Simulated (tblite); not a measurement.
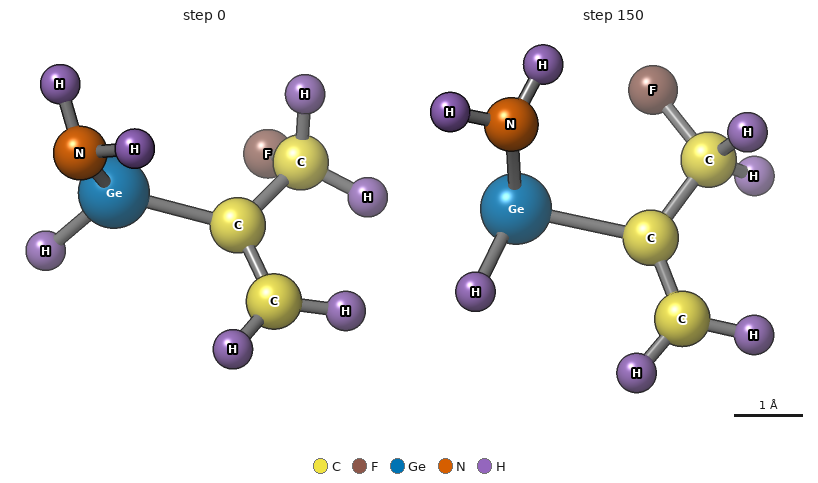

The structure of C3H7FGeN (multiplicity 2) before (left) and after (right) a relaxation, at one scale.

The picture is a ball-and-stick view, seen at a tilt.

Computed with GFN2-xTB geometry optimisation, gas phase (tblite). 

Q: Describe what moved and what it gained.

A: Over 150 geometry steps the energy falls by 33.5 kcal/mol. The largest move after the best rigid fit is that of an H atom, 1.88 Å. Largest moves by element: H 1.88 Å, F 1.52 Å, N 0.77 Å, Ge 0.36 Å, C 0.33 Å. Some distances before and after: C–Ge 1.898 → 2.028 Å, Ge–H 1.522 → 1.589 Å, H–N 1.072 → 1.010 Å, Ge–N 1.822 → 1.845 Å. Bond angles that change, for instance: N–Ge–H 117.1° → 97.0°, C–Ge–N 116.5° → 100.1°, C–Ge–H 115.8° → 101.8°. Among other motions, groups turn about C–C by about 50°.

Cost: the GFN2-xTB geometry optimisation behind this (13 atoms in its input) needed 0.64 s of wall time on one thread of Arm Neoverse V2, with a peak memory of 0.18 GiB. The host was shared, so the time is rough.
